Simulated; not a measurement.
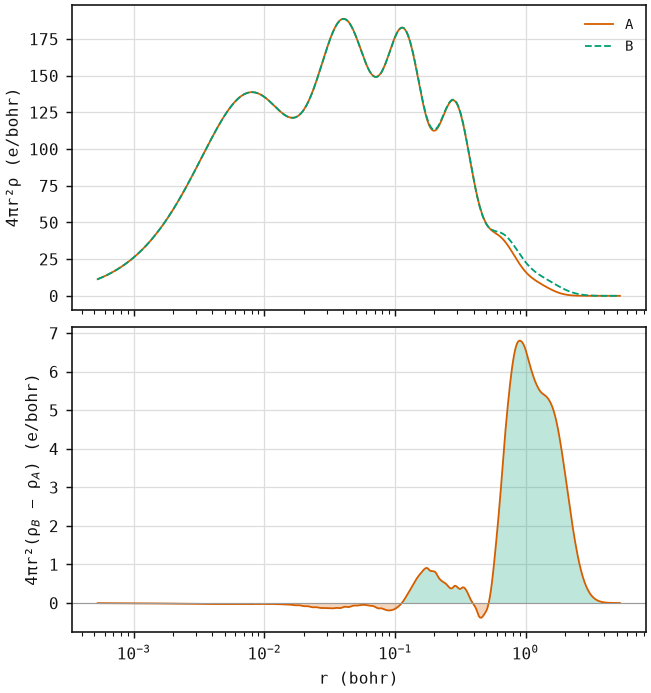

Two charge states of americium were computed: Am¹³⁺ in [Xe] 4f14 5d9 6s2 6p3 (high spin); Am⁴⁺ in [Xe] 4f14 5d10 5f6 6s2 6p5 (high spin). Computed with the in-house radial solver: scalar-relativistic Kohn-Sham, r2SCAN, spin-polarised, spherical densities, finite nucleus.

The plot shows both radial densities and the radial density of run B less that of run A; on the logarithmic r axis, areas aren't charges.

Question: Assign A and B and describe the change of the density.

Answer: A is Am¹³⁺ in [Xe] 4f14 5d9 6s2 6p3 (high spin); B is Am⁴⁺ in [Xe] 4f14 5d10 5f6 6s2 6p5 (high spin). B holds 9.0 electrons more than A where the difference is positive (most at r = 0.90 bohr) and hardly less anywhere, a net change of +9. The energy of B less that of A is −1245 eV.

Of two timed runs behind this, the shorter took 0.43 s of wall time and the longer 0.49 s, on one thread (processor not recorded).
